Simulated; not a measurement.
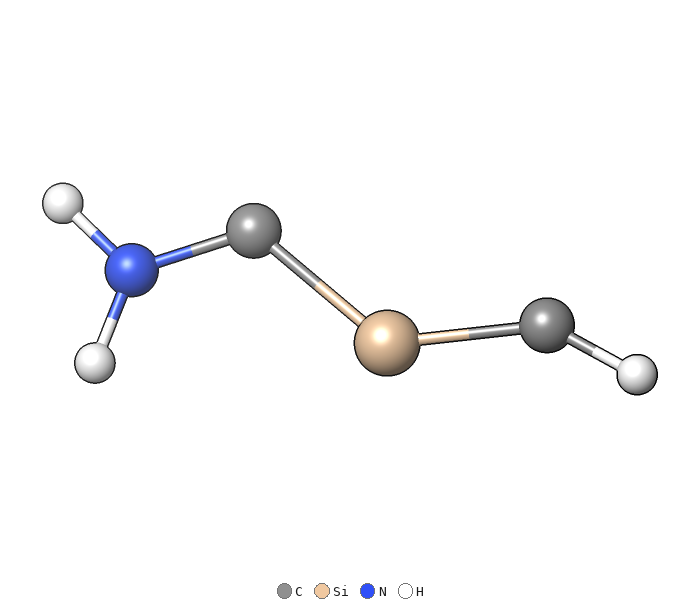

The computed structure is the end point of a PBE0-D4/def2-TZVP optimisation. No frequency run is at hand to confirm it as a minimum. Properties computed with RKS PBE0-D4/def2-TZVPP.

Estimate the LUMO energy (Kohn–Sham orbital).

−2.37 eV.

What is the HOMO energy (Kohn–Sham orbital)?

−5.85 eV.

What is the dispersion correction?

−10.9 kJ/mol.

A run of the PBE0-D4/def2-TZVPP calculation behind this (7 atoms in its input) took 3.6 s on 2 threads of Intel Xeon Platinum 8175M. The host was shared, so the time is rough. The program was a development build.
